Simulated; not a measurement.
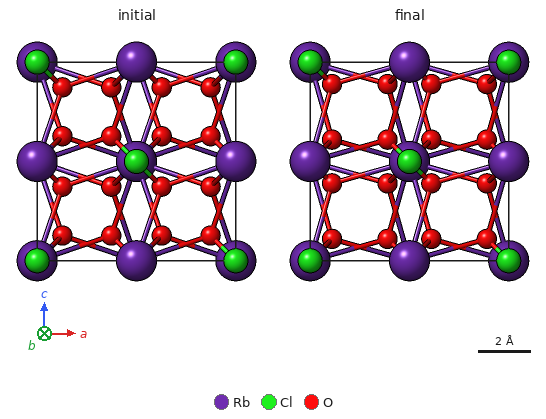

The structure of solid RbClO4 (set up in F-43m) (coarse preliminary run) before (left) and after (right) a relaxation, at one scale.

Style: ball-and-stick. Shown: the conventional cell (4 times the calculation's cell), along the b axis. Lengths and directions refer to the drawn axes.

Computed with DFT PBEsol, scalar-relativistic, plane waves, PAW.

The input:
```yaml
crystal:
  lattice:
    - [0.0, 3.825, 3.825]
    - [3.825, 0.0, 3.825]
    - [3.825, 3.825, 0.0]
  atoms:
    - { symbol: Rb, position: [0.5, 0.5, 0.5] }
    - { symbol: Cl, position: [0.0, 0.0, 0.0] }
    - { symbol: O, position: [0.127, 0.127, 0.127] }
    - { symbol: O, position: [0.619, 0.127, 0.127] }
    - { symbol: O, position: [0.127, 0.127, 0.619] }
    - { symbol: O, position: [0.127, 0.619, 0.127] }
basis:
  ecutwfc: 420
kpoints:
  mp_grid: { grid: [4, 4, 4] }
hamiltonian:
  xc: pbesol
scf:
  occupations: { method: gaussian, width: 0.1 }
output:
  forces: true
  stress: true
  eigenvalues: true
relax:
  adjacent_minimum: "off"
  f_tol: 0.05
  max_steps: 80
  cell: { stress_tol: 0.5 }
```

Launched with:
```bash
dft run input.yaml --threads 1 --pin off --max-ram 2560MiB --backend cpu --events-out ev --progress --plain --runs-dir out
```

> What changed between the two?

The largest moves relative to the cell, 0.22 Å, are those of O3, O4, O5 and O6. O3 goes along [−1 1 −1]. Rb and Cl stay in place. Cell: a = b = c 7.650 → 7.646 Å (−0.1 %). Volume −0.2 %. Near-neighbour distances that change, for instance: Cl2–O3 1.683 → 1.459 Å, Rb1–O3 3.167 → 3.210 Å. Among the angles between lasting bonds that change: Rb1–O4–Cl2 99.6° → 103.5°, Rb1–O4–Rb1 117.3° → 114.7°. The space group stays F-43m (No. 216). The energy falls by 2.977 eV per cell of the calculation in 6 accepted moves (7 points after the start). Largest force component: 2.9 eV/Å at the start, 0.00022 eV/Å at the end. The pressure goes from −14.49 to −0.04 GPa. The SCF was repeated once at an unchanged geometry on a basis and grid sized afresh for the cell, which shifted the energy by 0.4 meV per cell of the calculation at most.

Time and hardware: the PBEsol cell relaxation behind this (6 atoms in its input) took 17 s on one thread of Intel Xeon Platinum 8124M (Skylake/Cascade Lake), with a peak memory of 0.4 GiB. The host was shared, so the time is rough. The program was a development build.
